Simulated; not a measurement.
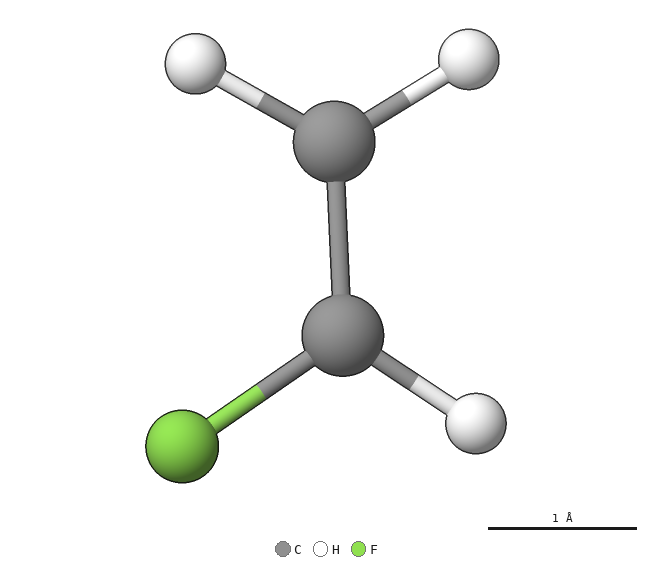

Every bond is drawn as one stick, whatever its order.

The geometry was computed by an optimisation with PBE0-D4/def2-TZVP.

Give the formula.

Answer. C₂H₃F, 6 atoms: 2 carbon, 3 hydrogen and 1 fluorine.

How many atoms are distinct by symmetry?

Answer. 6: 1 C, 1 H, 1 H, 1 C, 1 F, 1 H.

How many bonds of each kind are drawn?

Answer. 3 C–H, 1 C–F, 1 C–C. Sticks follow a distance rule.

What is the point group of this geometry?

Answer. Cs.

More results for the same structure follow; atom numbers are the same in all pictures, views and colours differ.

## Shape

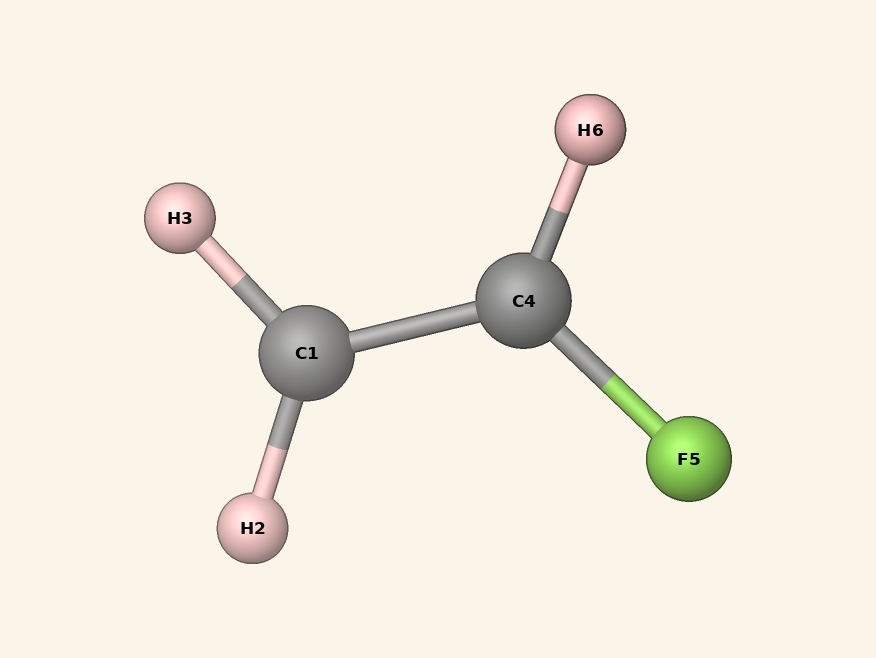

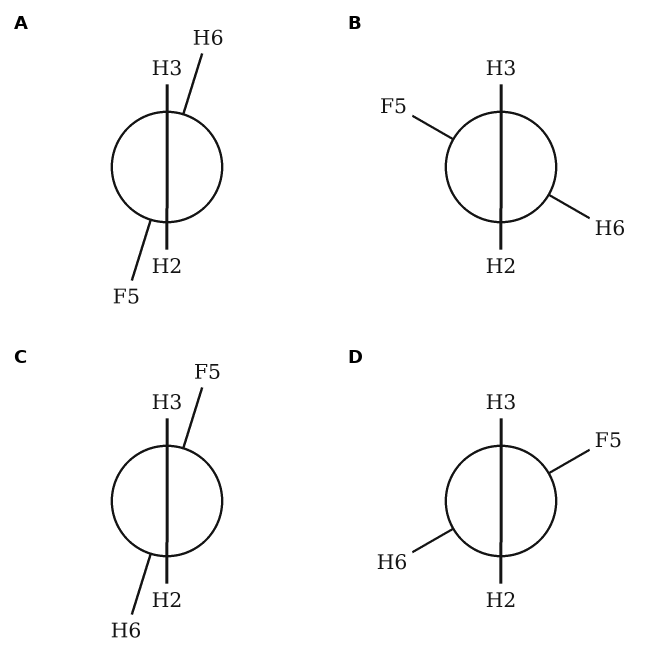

Atoms fade into the background with distance from the viewer. Bonds that would overlap in a projection are set slightly apart.

Which Newman projection shows the view along C1–C4, with C1 in front?

Answer. A. The torsion angle H2–C1–C4–F5 is 0°, synperiplanar (eclipsed).

## Electronic properties

Properties computed with RKS PBE0-D4/def2-TZVPP.

What does the calculation give?

- HOMO energy (Kohn–Sham orbital): −7.75 eV
- LUMO energy (Kohn–Sham orbital): 0.26 eV
- HOMO–LUMO gap: 8.01 eV

## Charges

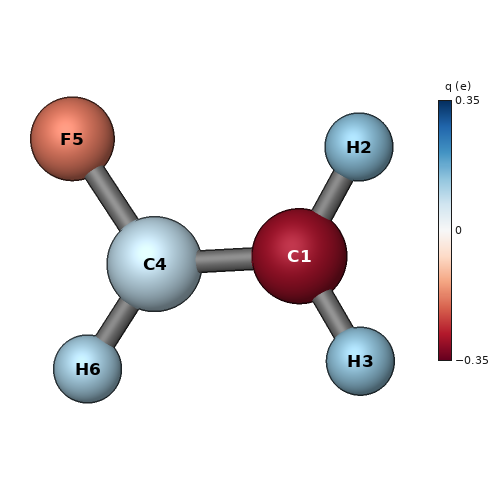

Atoms are coloured by their Mulliken charges. Level of theory: RKS PBE0-D4/def2-TZVP.

Which atom carries the highest charge (most positive or least negative)?

Answer. H2, H3 (0.14 e).

And the lowest?

Answer. C1 (−0.30 e).

Give the Mulliken charges atom by atom.

```csv
atom,value (e)
C1,−0.30
H2,0.14
H3,0.14
C4,0.09
F5,−0.19
H6,0.12
```

## Dipole moment

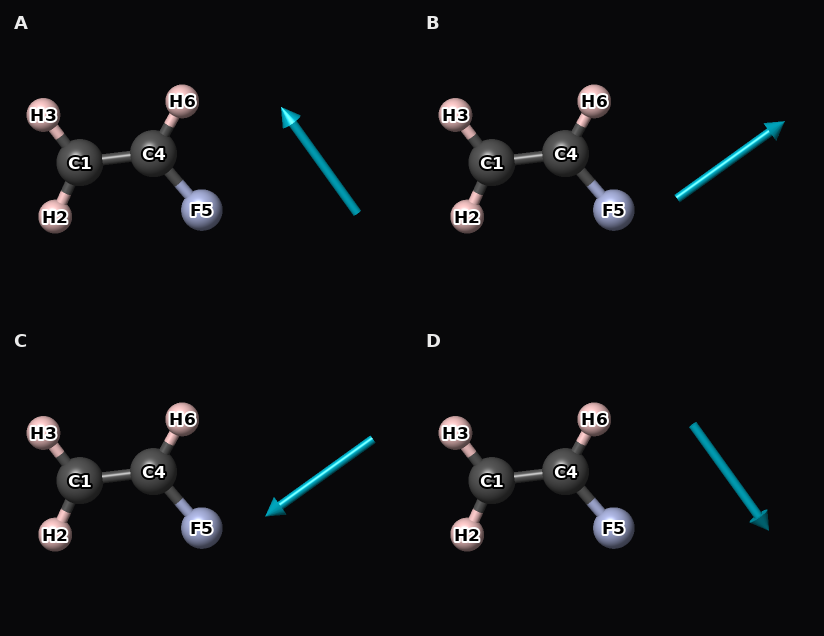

The same molecule four times, each with an arrow. Method: RKS PBE0-D4/def2-TZVP.

Which arrow points along the dipole moment, from the negative to the positive end?

Answer. A. The dipole moment is 1.34 D; it points from the side of F5 to the side of H3 (the outermost atoms at the two ends).

Mulliken values depend strongly on the basis set and can even reverse the polarity of a bond.

Wall times with 6 atoms in the input: PBE0-D4/def2-TZVPP, 0.6 s; PBE0-D4/def2-TZVP relaxation, 4.3 s; PBE0-D4/def2-TZVP vibrational analysis, 15 s. They ran on 4 threads of Arm Neoverse V1. Launch command: `dft run in.yaml --threads 4 --pin off --events-out ev --progress --plain --max-ram 9574MiB`. This isn't a like-for-like benchmark. The hosts were shared, and the program was a development build.
